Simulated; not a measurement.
# Neighbours in TiS₂, shell by shell

TiS₂ (space group Fm3̄m, No. 225); a = 5.994 Å. Cell and atoms were relaxed with PBE.

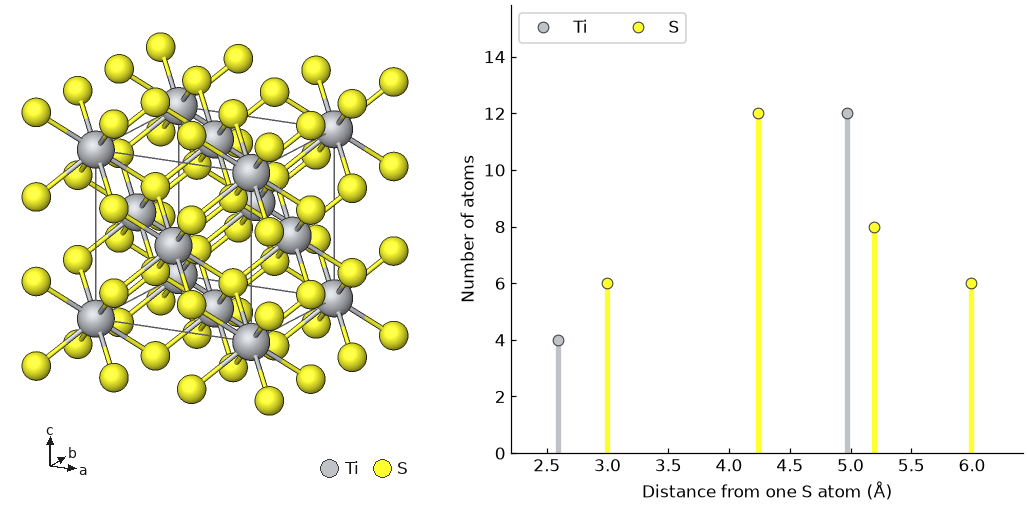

Counting outward from one S, the atoms come in shells: 4 Ti at 2.60 Å, 6 S at 3.00 Å, 12 S at 4.24 Å and 12 Ti at 4.97 Å. These are the distances at which a pair distribution function of the crystal peaks. The nearest other S atoms lie 3.00 Å away, 1.15 times as far as the first shell.

| distance (Å) | element | atoms |
| --- | --- | --- |
| 2.596 | Ti | 4 |
| 2.997 | S | 6 |
| 4.239 | S | 12 |
| 4.970 | Ti | 12 |
| 5.191 | S | 8 |
| 5.994 | S | 6 |

This arrangement was built for the calculation; it isn't taken from a measured crystal.

The run (cell relaxation, PBE, TiS2, 3 atoms, k-mesh 12×12×12, cutoff 420 eV) took 3.8 s on 4 threads of Arm Neoverse V1, shared host.
